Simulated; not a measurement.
## Run report: PF4, single-point calculation

The run: single-point calculation of PF4, multiplicity 2. Method and program: SVWN5/def2-SVP, UKS.

The geometry was optimised with r2SCAN/def2-SVP.

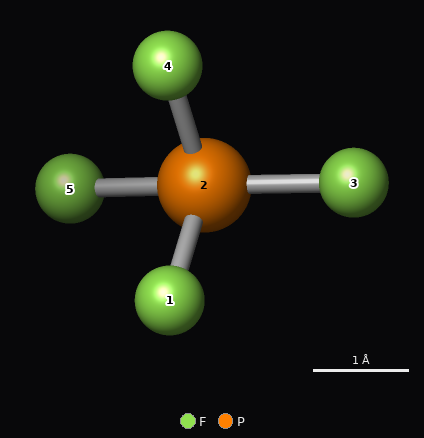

Fig. 1: The structure as given in the input (ball-and-stick view, seen at a tilt; atoms are numbered from 1 in the order of the input). Bond lengths as drawn: F–P 1.58 to 1.63 Å.

## The input
```yaml
crystal:
  periodic: [false, false, false]
  atoms:
    - {symbol: F, position_ang: [0.201814, -1.193567, 1.015285]}
    - {symbol: P, position_ang: [-0.001579, 0.000642, -0.000733]}
    - {symbol: F, position_ang: [-0.022786, -0.953498, -1.321006]}
    - {symbol: F, position_ang: [1.473738, 0.516072, -0.240666]}
    - {symbol: F, position_ang: [-0.337297, 1.099102, 1.154530]}
basis:
  gaussian: {orbitals: def2-SVP}
magnetization: {spin_polarized: true, initial_magnetization: 1}
hamiltonian: {xc: {name: SVWN5}}
```

Run on 1 thread of Arm Neoverse V1, 112 GiB of memory available, shared host.

Launch command:
```bash
dft run job.yaml --threads 1 --pin off --max-ram 3480MiB --events-out events.jsonl --progress --plain --runs-dir runs
```

## What the program printed
```
Functional definition: SVWN5
  name "SVWN5"
  exchange = slater_x
  correlation = vwn5_c
799 factors; their error is unknown
mean field evaluation 1: about -20039.6516 eV, gradient 3.7e1 eV
mean field evaluation 2: about -20025.4908 eV, gradient 7.7e1 eV
mean field evaluation 4: about -20043.7544 eV, gradient 3.8e0 eV
mean field evaluation 8: about -20043.7573 eV, gradient 1.0e-2 eV
mean field evaluation 16: about -20043.7573 eV, gradient 4.0e-6 eV
mean field -20043.75734919 eV, -736.5944964360 hartree, gradient 4.0e-6 eV, S^2 0.750920; 0 other end points of the search recorded, 0 dependent functions left out
reference -20043.75736332 eV, -736.5944969553 hartree; 26, 25 occupied and 48, 49 virtual orbitals, 799 factors
Total energy: -20043.75736332 eV, -736.5944969553 hartree
```

## Results in brief

```json
{"quantity": "outcome", "value": "converged"}
{"quantity": "total energy", "value": "−736.594497 hartree"}
{"quantity": "basis functions", "value": "74"}
{"quantity": "⟨S²⟩", "value": "0.751"}
{"quantity": "SCF solution under orbital rotations", "value": "stable"}
{"quantity": "wall time", "value": "1.3 s"}
{"quantity": "peak memory", "value": "0.11 GiB"}
```
